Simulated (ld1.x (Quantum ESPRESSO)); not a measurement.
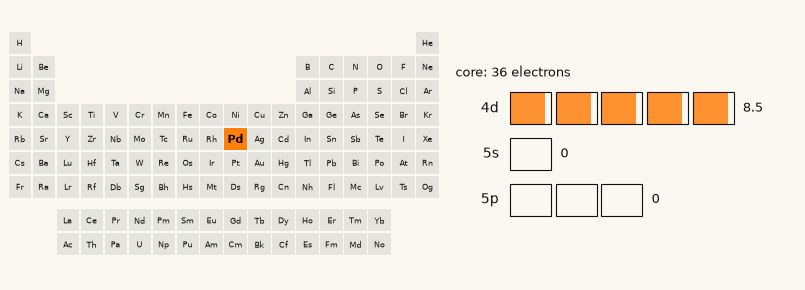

Left, the place of palladium in the periodic table; right, the valence shells of the reference configuration: a box for each of the 2l + 1 orbitals, shaded by the share of the shell that is filled, with the electron count at the right.

**Pseudopotential generation: Pd (part 1 of 2)**

- system: palladium (Pd, Z = 46), core [Kr], reference valence 4d8.5 5s0 5p0 (an ion of charge +1.5), valence charge 10.
- method: PAW potential, PBE, scalar-relativistic, made with ld1.x (Quantum ESPRESSO) 7.5

### Input file
```
 &input
   title='Pd', zed=46., rel=1, dft='PBE', iswitch=3,
   config='[Kr] 4d8.5 5s0 5p0',
   nld=3, rlderiv=3.05, eminld=-4.0, emaxld=5.0, deld=0.02
 /
 &inputp
   pseudotype=3, lpaw=.true., tm=.true., lloc=-1, rcloc=1.60,
   nlcc=.true., new_core_ps=.true., rcore=0.80,
   which_augfun='GAUSS', rmatch_augfun=1.25,
   file_pseudopw='Pd.UPF', file_wfcaegen='ae.wfc', file_wfcncgen='nc.wfc', file_beta='beta', file_chi='chi', file_wfcusgen='us.wfc'
 /
6
5S  1  0   0.00   0.00  1.85  2.20  0.0
5S  1  0   0.00   2.45  1.85  2.20  0.0
5P  2  1   0.00   0.00  2.25  2.80  0.0
5P  2  1   0.00  -0.15  2.25  2.80  0.0
4D  3  2   8.50   0.00  1.10  1.45  0.0
4D  3  2   0.00  -1.20  1.10  1.45  0.0
 &test
   configts(1)='4d8.5 5s0 5p0'
 /
```

### Input of the test run
```
 &input
   title='Pd', zed=46., rel=1, dft='PBE', iswitch=2,
   config='[Kr] 4d8.5 5s0 5p0'
 /
 &test
   file_pseudo='Pd.UPF', nconf=8,
   configts(1)='4d8.5 5s0 5p0',
   configts(2)='4d10 5s0 5p0',
   configts(3)='4d9 5s0 5p0',
   configts(4)='4d8 5s0 5p0',
   configts(5)='4d8 5s1 5p0',
   configts(6)='4d7 5s0 5p0',
   configts(7)='4d6 5s0 5p0',
   configts(8)='4d9 5s1 5p0'
 /
```

Hardware: 1 CPU thread, shared host.

Launched with:
```bash
ld1.x < Pd.in > Pd.out
```

### The program's output
```
     Program LD1 v.7.5
     --------------------------- All-electron run ----------------------------

     Pd
     scalar relativistic calculation

     atomic number is 46.00
     dft =PBE   lsd =0 sic =0 latt =0  beta=0.20 tr2=1.0E-14
     Exchange-correlation= PBE
                           (   1   4   3   4   0   0   0)
     mesh =1235 r(mesh) =  99.12271 a.u. xmin = -7.00 dx = 0.01250
     1 Ry =  13.60569312 eV, c = 137.03599908

     n l     nl                  e(Ry)          e(Ha)          e(eV)
     1 0     1S 1( 2.00)     -1777.5242      -888.7621    -24184.4482
     2 0     2S 1( 2.00)      -260.6588      -130.3294     -3546.4441
     2 1     2P 1( 6.00)      -233.8267      -116.9133     -3181.3740
     3 0     3S 1( 2.00)       -48.0850       -24.0425      -654.2297
     3 1     3P 1( 6.00)       -39.2656       -19.6328      -534.2351
     4 0     4S 1( 2.00)        -7.5943        -3.7972      -103.3261
     4 1     4P 1( 6.00)        -5.0740        -2.5370       -69.0356
     3 2     3D 1(10.00)       -25.2601       -12.6300      -343.6809
     4 2     4D 1( 8.50)        -1.5247        -0.7624       -20.7448
     5 0     5S 1( 0.00)        -1.1384        -0.5692       -15.4883
     5 1     5P 1( 0.00)        -0.7336        -0.3668        -9.9817

     final scf error:  8.8E-15 reached in  30 iterations

     Etot =  -10090.470366 Ry,   -5045.235183 Ha, -137287.843262 eV

     Ekin =   10466.548594 Ry,    5233.274297 Ha,  142404.648232 eV
     Encl =  -24325.706211 Ry,  -12162.853106 Ha, -330968.093711 eV
     Eh   =    4055.400361 Ry,    2027.700181 Ha,   55176.532809 eV
     Exc  =    -286.713110 Ry,    -143.356555 Ha,   -3900.930592 eV

     normalization and overlap integrals

     s(1S/1S) =  1.000000  <r> =   0.0319  <r2> =    0.0014  r(max) =   0.0207
     s(2S/2S) =  1.000000  <r> =   0.1383  <r2> =    0.0226  r(max) =   0.1175
     s(2P/2P) =  1.000000  <r> =   0.1206  <r2> =    0.0178  r(max) =   0.0938
     s(3S/3S) =  1.000000  <r> =   0.3793  <r2> =    0.1646  r(max) =   0.3401
     s(3P/3P) =  1.000000  <r> =   0.3787  <r2> =    0.1666  r(max) =   0.3358
     s(4S/4S) =  1.000000  <r> =   0.9441  <r2> =    1.0102  r(max) =   0.8469
     s(4P/4P) =  1.000000  <r> =   1.0371  <r2> =    1.2328  r(max) =   0.9129
     s(3D/3D) =  1.000000  <r> =   0.3576  <r2> =    0.1526  r(max) =   0.2819
     s(4D/4D) =  1.000000  <r> =   1.4137  <r2> =    2.4177  r(max) =   1.0875
     s(5S/5S) =  1.000000  <r> =   2.7307  <r2> =    8.4320  r(max) =   2.3605
     s(5P/5P) =  1.000000  <r> =   3.4025  <r2> =   13.1306  r(max) =   2.9193

     ------------------------ End of All-electron run ------------------------

     --------------------- Generating PAW atomic setup --------------------

      Generating local potential from pseudized AE potential:
      Matching radius rcloc =   1.6000

      Local pseudo, rcloc= 1.602 Estimated cut-off energy=     9.43 Ry

      Computing core charge for nlcc:

       r > 0.81 : true rho core
      Core charge pseudized with two Bessel functions
      Integrated core pseudo-charge :  12.10
      Wfc-us  5S rcutus= 2.217  Estimated cut-off energy=     8.80 Ry
      Wfc-us  5S rcutus= 2.217  Estimated cut-off energy=    15.15 Ry
      Wfc-us  5P rcutus= 2.777  Estimated cut-off energy=     9.60 Ry
      Wfc-us  5P rcutus= 2.777  Estimated cut-off energy=    10.55 Ry
      Wfc-us  4D rcutus= 1.450  Estimated cut-off energy=    54.46 Ry
      Wfc-us  4D rcutus= 1.450  Estimated cut-off energy=    55.46 Ry

     Required augmentation: GAUSS   radius:    1.250000
     Message from routine us2paw:
     GAUSS augmentation functions are ususally harder than BESSEL; use BESSEL instead unless you have discontinuity in local potential

     Estimated PAW energy = -329.448240 Ryd

     The PAW screened D coefficients
     0.81172     1.06002     0.00000     0.00000     0.00000     0.00000
     1.06002     1.44116     0.00000     0.00000     0.00000     0.00000
     0.00000     0.00000     0.47252     0.47665     0.00000     0.00000
     0.00000     0.00000     0.47665     0.48228     0.00000     0.00000
     0.00000     0.00000     0.00000     0.00000    -1.00716    -0.66008
     0.00000     0.00000     0.00000     0.00000    -0.66008    -0.43220

     The PAW descreened D coefficients (US)
     0.28488     0.25904     0.00000     0.00000     0.00000     0.00000
     0.25904     0.33197     0.00000     0.00000     0.00000     0.00000
     0.00000     0.00000    -0.34251    -0.36517     0.00000     0.00000
     0.00000     0.00000    -0.36517    -0.38509     0.00000     0.00000
     0.00000     0.00000     0.00000     0.00000    -0.30455    -0.17758
     0.00000     0.00000     0.00000     0.00000    -0.17758    -0.10144

     ------------------- End of pseudopotential generation -------------------

     --------------------------- All-electron run ----------------------------

     Pd
     scalar relativistic calculation

     atomic number is 46.00
     dft = SLA  PW   PBX  PBC   lsd =0 sic =0 latt =0  beta=0.20 tr2=1.0E-14
     Exchange-correlation=  SLA  PW   PBX  PBC
                           (   1   4   3   4   0   0   0)
     mesh =1235 r(mesh) =  99.12271 a.u. xmin = -7.00 dx = 0.01250
     1 Ry =  13.60569312 eV, c = 137.03599908

     n l     nl                  e(Ry)          e(Ha)          e(eV)
     1 0     1S 1( 2.00)     -1777.5242      -888.7621    -24184.4482
     2 0     2S 1( 2.00)      -260.6588      -130.3294     -3546.4441
     2 1     2P 1( 6.00)      -233.8267      -116.9133     -3181.3740
     3 0     3S 1( 2.00)       -48.0850       -24.0425      -654.2297
     3 1     3P 1( 6.00)       -39.2656       -19.6328      -534.2351
     4 0     4S 1( 2.00)        -7.5943        -3.7972      -103.3261
     4 1     4P 1( 6.00)        -5.0740        -2.5370       -69.0356
     3 2     3D 1(10.00)       -25.2601       -12.6300      -343.6809
     4 2     4D 1( 8.50)        -1.5247        -0.7624       -20.7448
     5 0     5S 1( 0.00)        -1.1384        -0.5692       -15.4883
     5 1     5P 1( 0.00)        -0.7336        -0.3668        -9.9817

     final scf error:  8.8E-15 reached in  30 iterations

     Etot =  -10090.470366 Ry,   -5045.235183 Ha, -137287.843262 eV

     Ekin =   10466.548594 Ry,    5233.274297 Ha,  142404.648232 eV
     Encl =  -24325.706211 Ry,  -12162.853106 Ha, -330968.093711 eV
     Eh   =    4055.400361 Ry,    2027.700181 Ha,   55176.532809 eV
     Exc  =    -286.713110 Ry,    -143.356555 Ha,   -3900.930592 eV

     normalization and overlap integrals

     s(1S/1S) =  1.000000  <r> =   0.0319  <r2> =    0.0014  r(max) =   0.0207
     s(2S/2S) =  1.000000  <r> =   0.1383  <r2> =    0.0226  r(max) =   0.1175
     s(2P/2P) =  1.000000  <r> =   0.1206  <r2> =    0.0178  r(max) =   0.0938
     s(3S/3S) =  1.000000  <r> =   0.3793  <r2> =    0.1646  r(max) =   0.3401
     s(3P/3P) =  1.000000  <r> =   0.3787  <r2> =    0.1666  r(max) =   0.3358
     s(4S/4S) =  1.000000  <r> =   0.9441  <r2> =    1.0102  r(max) =   0.8469
     s(4P/4P) =  1.000000  <r> =   1.0371  <r2> =    1.2328  r(max) =   0.9129
     s(3D/3D) =  1.000000  <r> =   0.3576  <r2> =    0.1526  r(max) =   0.2819
     s(4D/4D) =  1.000000  <r> =   1.4137  <r2> =    2.4177  r(max) =   1.0875
     s(5S/5S) =  1.000000  <r> =   2.7307  <r2> =    8.4320  r(max) =   2.3605
     s(5P/5P) =  1.000000  <r> =   3.4025  <r2> =   13.1306  r(max) =   2.9193

     ------------------------ End of All-electron run ------------------------

     Computing logarithmic derivative in   3.04996
     Computing logarithmic derivative in   3.04996
     Computing the partial wave expansion
     R is outside the sphere for l=    0 j= 0.00
     R is outside the sphere for l=    0 j= 0.00
     R is outside the sphere for l=    1 j= 0.00
     R is outside the sphere for l=    1 j= 0.00
     R is outside the sphere for l=    2 j= 0.00
     R is outside the sphere for l=    2 j= 0.00

     ---------------------- Testing the pseudopotential ----------------------

     Pd
     scalar relativistic calculation

     atomic number is 46.00   valence charge is 10.00
     dft = SLA  PW   PBX  PBC   lsd =0 sic =0 latt =0  beta=0.20 tr2=1.0E-14
     mesh =1235 r(mesh) =  99.12271 xmin = -7.00 dx = 0.01250

     n l     nl             e AE (Ry)        e PS (Ry)    De AE-PS (Ry)
     3 2     4D   1( 8.50)       -1.52472       -1.52473        0.00001
     1 0     5S   1( 0.00)       -1.13837       -1.13837        0.00000
     2 1     5P   1( 0.00)       -0.73364       -0.73364        0.00000

     eps = 4.8E-18  iter =  4

     Etot =  -10090.470366 Ry,   -5045.235183 Ha, -137287.843262 eV
     Etotps =  -329.448285 Ry,    -164.724142 Ha,   -4482.372266 eV

     Ekin =     125.048269 Ry,      62.524135 Ha,    1701.368379 eV
     Encl =    -214.341405 Ry,    -107.170703 Ha,   -2916.263382 eV
     Ehrt =      46.557941 Ry,      23.278970 Ha,     633.453052 eV
     Ecxc =    -286.713090 Ry,    -143.356545 Ha,   -3900.930314 eV
     (Ecc =     -22.388291 Ry,     -11.194145 Ha,    -304.608211 eV)

     ---------------------- End of pseudopotential test ----------------------
```

### Output of the test run (extracts)
```
     ---------------------- Testing the pseudopotential ----------------------

     Pd
     scalar relativistic calculation

     atomic number is 46.00   valence charge is 10.00
     dft =SLA  PW   PBX  PBC   lsd =0 sic =0 latt =0  beta=0.20 tr2=1.0E-14
     mesh =1235 r(mesh) =  99.12271 xmin = -7.00 dx = 0.01250

     n l     nl             e AE (Ry)        e PS (Ry)    De AE-PS (Ry)
     3 2     4D   1( 8.50)       -1.52472       -1.52473        0.00001
     1 0     5S   1( 0.00)       -1.13837       -1.13837        0.00000
     2 1     5P   1( 0.00)       -0.73364       -0.73364        0.00000

     eps = 4.6E-18  iter =  4

     Etot =  -10090.470366 Ry,   -5045.235183 Ha, -137287.843261 eV
     Etotps =  -329.448285 Ry,    -164.724142 Ha,   -4482.372266 eV

     Ekin =     125.048269 Ry,      62.524135 Ha,    1701.368379 eV
     Encl =    -214.341405 Ry,    -107.170703 Ha,   -2916.263382 eV
     Ehrt =      46.557941 Ry,      23.278970 Ha,     633.453052 eV
     Ecxc =    -286.713090 Ry,    -143.356545 Ha,   -3900.930314 eV
     (Ecc =     -22.388291 Ry,     -11.194145 Ha,    -304.608211 eV)

     ---------------------- End of pseudopotential test ----------------------

     ---------------------- Testing the pseudopotential ----------------------

     Pd
     scalar relativistic calculation

     atomic number is 46.00   valence charge is 10.00
     dft =SLA  PW   PBX  PBC   lsd =0 sic =0 latt =0  beta=0.20 tr2=1.0E-14
     mesh =1235 r(mesh) =  99.12271 xmin = -7.00 dx = 0.01250

     n l     nl             e AE (Ry)        e PS (Ry)    De AE-PS (Ry)
     3 2     4D   1(10.00)       -0.29749       -0.29496       -0.00253
     1 0     5S   1( 0.00)       -0.24415       -0.24615        0.00201
     2 1     5P   1( 0.00)       -0.02302       -0.02407        0.00105

     eps = 8.3E-16  iter =  9

     Etot =  -10091.788518 Ry,   -5045.894259 Ha, -137305.777636 eV
     Etotps =  -330.762202 Ry,    -165.381101 Ha,   -4500.249014 eV
     dEtot_ae =      -1.318152 Ry
     dEtot_ps =      -1.313917 Ry,   Delta E=      -0.004236 Ry

     Ekin =     127.625324 Ry,      63.812662 Ha,    1736.430997 eV
     Encl =    -228.668235 Ry,    -114.334118 Ha,   -3111.189839 eV
     Ehrt =      58.156490 Ry,      29.078245 Ha,     791.259351 eV
     Ecxc =    -287.875780 Ry,    -143.937890 Ha,   -3916.749524 eV
     (Ecc =     -22.388291 Ry,     -11.194145 Ha,    -304.608211 eV)

     ---------------------- End of pseudopotential test ----------------------

     ---------------------- Testing the pseudopotential ----------------------

     Pd
     scalar relativistic calculation

     atomic number is 46.00   valence charge is 10.00
     dft =SLA  PW   PBX  PBC   lsd =0 sic =0 latt =0  beta=0.20 tr2=1.0E-14
     mesh =1235 r(mesh) =  99.12271 xmin = -7.00 dx = 0.01250

     n l     nl             e AE (Ry)        e PS (Ry)    De AE-PS (Ry)
     3 2     4D   1( 9.00)       -1.07411       -1.07104       -0.00307
     1 0     5S   1( 0.00)       -0.81158       -0.81176        0.00018
     2 1     5P   1( 0.00)       -0.45944       -0.45960        0.00016

     eps = 2.9E-15  iter =  8

     Etot =  -10091.118567 Ry,   -5045.559283 Ha, -137296.662487 eV
     Etotps =  -330.095633 Ry,    -165.047816 Ha,   -4491.179878 eV
     dEtot_ae =      -0.648201 Ry
     dEtot_ps =      -0.647348 Ry,   Delta E=      -0.000854 Ry

     Ekin =     126.391518 Ry,      63.195759 Ha,    1719.644205 eV
     Encl =    -219.938473 Ry,    -109.969236 Ha,   -2992.415365 eV
     Ehrt =      50.625393 Ry,      25.312697 Ha,     688.793566 eV
     Ecxc =    -287.174071 Ry,    -143.587036 Ha,   -3907.202283 eV
     (Ecc =     -22.388291 Ry,     -11.194145 Ha,    -304.608211 eV)

     ---------------------- End of pseudopotential test ----------------------

     ---------------------- Testing the pseudopotential ----------------------

     Pd
     scalar relativistic calculation

     atomic number is 46.00   valence charge is 10.00
     dft =SLA  PW   PBX  PBC   lsd =0 sic =0 latt =0  beta=0.20 tr2=1.0E-14
     mesh =1235 r(mesh) =  99.12271 xmin = -7.00 dx = 0.01250

     n l     nl             e AE (Ry)        e PS (Ry)    De AE-PS (Ry)
     3 2     4D   1( 8.00)       -2.00839       -2.01454        0.00615  !
     1 0     5S   1( 0.00)       -1.48819       -1.48908        0.00090
     2 1     5P   1( 0.00)       -1.03472       -1.03575        0.00104

     eps = 2.7E-16  iter =  7

     Etot =  -10089.588436 Ry,   -5044.794218 Ha, -137275.843995 eV
     Etotps =  -328.564893 Ry,    -164.282446 Ha,   -4470.353105 eV
     dEtot_ae =       0.881930 Ry
     dEtot_ps =       0.883392 Ry,   Delta E=      -0.001462 Ry

     Ekin =     123.154884 Ry,      61.577442 Ha,    1675.607564 eV
     Encl =    -207.948554 Ry,    -103.974277 Ha,   -2829.284209 eV
     Ehrt =      42.415170 Ry,      21.207585 Ha,     577.087793 eV
     Ecxc =    -286.186394 Ry,    -143.093197 Ha,   -3893.764253 eV
     (Ecc =     -22.388291 Ry,     -11.194145 Ha,    -304.608211 eV)

     ---------------------- End of pseudopotential test ----------------------

     ---------------------- Testing the pseudopotential ----------------------

     Pd
     scalar relativistic calculation

     atomic number is 46.00   valence charge is 10.00
     dft =SLA  PW   PBX  PBC   lsd =0 sic =0 latt =0  beta=0.20 tr2=1.0E-14
     mesh =1235 r(mesh) =  99.12271 xmin = -7.00 dx = 0.01250

     n l     nl             e AE (Ry)        e PS (Ry)    De AE-PS (Ry)
     3 2     4D   1( 8.00)       -1.32086       -1.32499        0.00414
     1 0     5S   1( 1.00)       -0.91525       -0.91523       -0.00002
     2 1     5P   1( 0.00)       -0.53025       -0.53067        0.00042

     eps = 2.7E-15  iter =  7

     Etot =  -10090.785992 Ry,   -5045.392996 Ha, -137292.137578 eV
     Etotps =  -329.763056 Ry,    -164.881528 Ha,   -4486.654937 eV
     dEtot_ae =      -0.315627 Ry
     dEtot_ps =      -0.314771 Ry,   Delta E=      -0.000856 Ry

     Ekin =     124.347464 Ry,      62.173732 Ha,    1691.833435 eV
     Encl =    -215.835684 Ry,    -107.917842 Ha,   -2936.594087 eV
     Ehrt =      48.344074 Ry,      24.172037 Ha,     657.754630 eV
     Ecxc =    -286.618909 Ry,    -143.309454 Ha,   -3899.648915 eV
     (Ecc =     -22.388291 Ry,     -11.194145 Ha,    -304.608211 eV)

     ---------------------- End of pseudopotential test ----------------------

     ---------------------- Testing the pseudopotential ----------------------

     Pd
     scalar relativistic calculation

     atomic number is 46.00   valence charge is 10.00
     dft =SLA  PW   PBX  PBC   lsd =0 sic =0 latt =0  beta=0.20 tr2=1.0E-14
     mesh =1235 r(mesh) =  99.12271 xmin = -7.00 dx = 0.01250

     n l     nl             e AE (Ry)        e PS (Ry)    De AE-PS (Ry)
     3 2     4D   1( 7.00)       -3.06040       -3.08958        0.02918  !
     1 0     5S   1( 0.00)       -2.24747       -2.25491        0.00744  !
     2 1     5P   1( 0.00)       -1.70442       -1.71528        0.01086  !

     eps = 3.4E-15  iter =  8

     Etot =  -10087.063043 Ry,   -5043.531521 Ha, -137241.484272 eV
     Etotps =  -326.022860 Ry,    -163.011430 Ha,   -4435.766990 eV
     dEtot_ae =       3.407323 Ry
     dEtot_ps =       3.425425 Ry,   Delta E=      -0.018102 Ry

     Ekin =     117.573668 Ry,      58.786834 Ha,    1599.671243 eV
     Encl =    -192.796559 Ry,     -96.398279 Ha,   -2623.130812 eV
     Ehrt =      34.151490 Ry,      17.075745 Ha,     464.654687 eV
     Ecxc =    -284.951459 Ry,    -142.475730 Ha,   -3876.962108 eV
     (Ecc =     -22.388291 Ry,     -11.194145 Ha,    -304.608211 eV)

     ---------------------- End of pseudopotential test ----------------------

     ---------------------- Testing the pseudopotential ----------------------

     Pd
     scalar relativistic calculation

     atomic number is 46.00   valence charge is 10.00
     dft =SLA  PW   PBX  PBC   lsd =0 sic =0 latt =0  beta=0.20 tr2=1.0E-14
     mesh =1235 r(mesh) =  99.12271 xmin = -7.00 dx = 0.01250

     n l     nl             e AE (Ry)        e PS (Ry)    De AE-PS (Ry)
     3 2     4D   1( 6.00)       -4.20893       -4.27704        0.06811  !
     1 0     5S   1( 0.00)       -3.07584       -3.09813        0.02229  !
     2 1     5P   1( 0.00)       -2.45090       -2.58772        0.13681  !

     eps = 8.4E-17  iter =  7

     Etot =  -10083.436205 Ry,   -5041.718103 Ha, -137192.138636 eV
     Etotps =  -322.348329 Ry,    -161.174164 Ha,   -4385.772437 eV
     dEtot_ae =       7.034160 Ry
     dEtot_ps =       7.099956 Ry,   Delta E=      -0.065796 Ry

     Ekin =     109.412951 Ry,      54.706475 Ha,    1488.639033 eV
     Encl =    -174.499668 Ry,     -87.249834 Ha,   -2374.188932 eV
     Ehrt =      26.233850 Ry,      13.116925 Ha,     356.929711 eV
     Ecxc =    -283.495461 Ry,    -141.747731 Ha,   -3857.152249 eV
     (Ecc =     -22.388291 Ry,     -11.194145 Ha,    -304.608211 eV)

     ---------------------- End of pseudopotential test ----------------------

     ---------------------- Testing the pseudopotential ----------------------

     Pd
     scalar relativistic calculation

     atomic number is 46.00   valence charge is 10.00
     dft =SLA  PW   PBX  PBC   lsd =0 sic =0 latt =0  beta=0.20 tr2=1.0E-14
     mesh =1235 r(mesh) =  99.12271 xmin = -7.00 dx = 0.01250

     n l     nl             e AE (Ry)        e PS (Ry)    De AE-PS (Ry)
     3 2     4D   1( 9.00)       -0.49149       -0.48961       -0.00189
     1 0     5S   1( 1.00)       -0.32005       -0.32033        0.00029
     2 1     5P   1( 0.00)       -0.05823       -0.05848        0.00025

     eps = 7.4E-15  iter = 30

     Etot =  -10091.678207 Ry,   -5045.839103 Ha, -137304.276774 eV
     Etotps =  -330.655664 Ry,    -165.327832 Ha,   -4498.799488 eV
     dEtot_ae =      -1.207841 Ry
     dEtot_ps =      -1.207379 Ry,   Delta E=      -0.000462 Ry

     Ekin =     126.546901 Ry,      63.273451 Ha,    1721.758305 eV
     Encl =    -225.929451 Ry,    -112.964725 Ha,   -3073.926775 eV
     Ehrt =      56.211678 Ry,      28.105839 Ha,     764.798841 eV
     Ecxc =    -287.484792 Ry,    -143.742396 Ha,   -3911.429859 eV
     (Ecc =     -22.388291 Ry,     -11.194145 Ha,    -304.608211 eV)

     ---------------------- End of pseudopotential test ----------------------
```

(Continued in part 2.) Outcome of the run: generated, with a ghost state.

Run time: the run behind this took 2.6 s (wall time) on one thread (processor not recorded).
